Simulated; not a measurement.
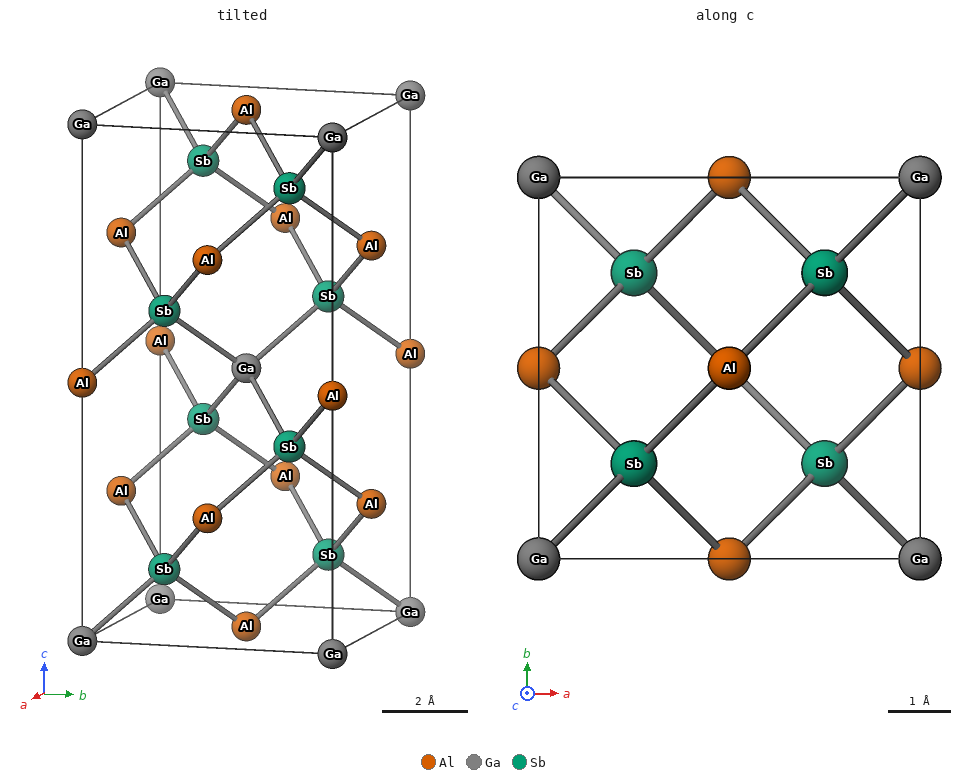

The image is a ball-and-stick drawing of a crystal, viewed slightly off an axis and along the c axis. Lines trace the edges of the conventional unit cell.

Al3GaSb4, space group I-42m (No. 121), a = 6.222 Å, b = 6.222 Å, c = 12.445 Å, α = 90.00°, β = 90.00°, γ = 90.00°. Its origin is a structure type filled with these elements by a generator (whether the compound takes this form wasn't checked). Earlier steps of the study, as a rule a relaxation of our own, may have changed the cell and positions, so they can lie some per cent off the listed ones. It went into a calculation with the program.

This one geometry was computed with an electronic-structure code (DFT, plane waves, PAW) at three levels of theory: r2SCAN, PBE and PBE with spin-orbit coupling.

**How does the band gap change with the level of theory?**

PBE with spin-orbit coupling: a gap of 0.53 eV, indirect; PBE: a gap of 0.74 eV, indirect; r2SCAN: a gap of 1.05 eV, indirect.

**Collect the results in a table.**

| level | cutoff (eV) | k-mesh of the run's cell | gap (eV) | pressure (GPa) |
| --- | --- | --- | --- | --- |
| r2SCAN | 500 | 6×6×6 | 1.05 | -1.4 |
| PBE | 420 | 6×6×6 | 0.74 | 0.0 |
| PBE with spin-orbit coupling | 420 | 6×6×6 | 0.53 | 0.0 |

Gaps are taken on the k-mesh, the band path or extra points of each run.

Wall time of the runs with 8 atoms in the input: PBE single point, 81 s; r2SCAN single point, 2.1 min; PBE single point with spin-orbit coupling, 3.1 min. They ran on 4 threads of Arm Neoverse V2. Each time covers all that its run computed. The hosts were shared with other jobs. The program was a development build.
